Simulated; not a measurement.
# WO₂: electron bands

A single layer of WO₂ with a hexagonal cell, 2.5 Å from its lowest to its highest nuclei, a = 2.808 Å in the plane. The bands below were calculated with the PBEsol functional (a plane-wave cutoff of 420 eV and 9 × 9 × 1 k-points). Dots are the computed points. Zero is the top of the valence band.

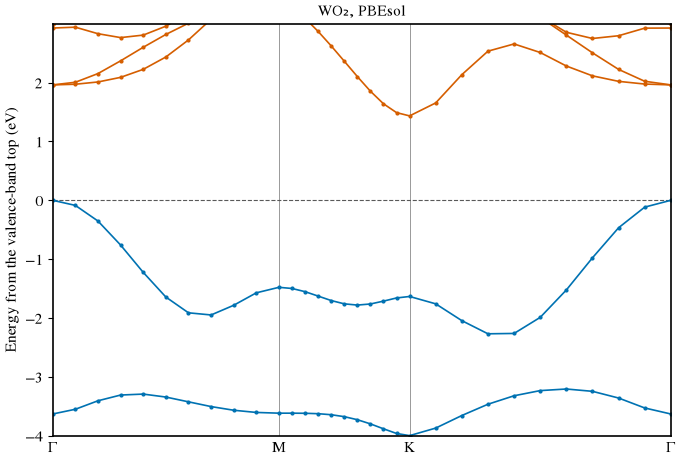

Along this path the valence-band top lies at Γ and the conduction-band bottom at K. The gap between them is 1.43 eV and indirect; the smallest vertical gap is 1.96 eV, at Γ. The uppermost valence band stands alone and spans 2.3 eV. PBEsol as a rule gives too small a gap, so the measured one is probably larger. Spin–orbit coupling is left out.

| point | highest filled (eV) | lowest empty (eV) | difference (eV) |
| --- | --- | --- | --- |
| Γ | 0.00 | 1.96 | 1.96 |
| M | −1.48 | 3.36 | 4.84 |
| K | −1.63 | 1.43 | 3.07 |

Some of these levels lie outside the frame of the plot.

The run (SCF and bands, PBEsol, WO2, 3 atoms, k-mesh 9×9×1, cutoff 420 eV) took 5.5 s on 4 threads of Arm Neoverse N1, shared host.
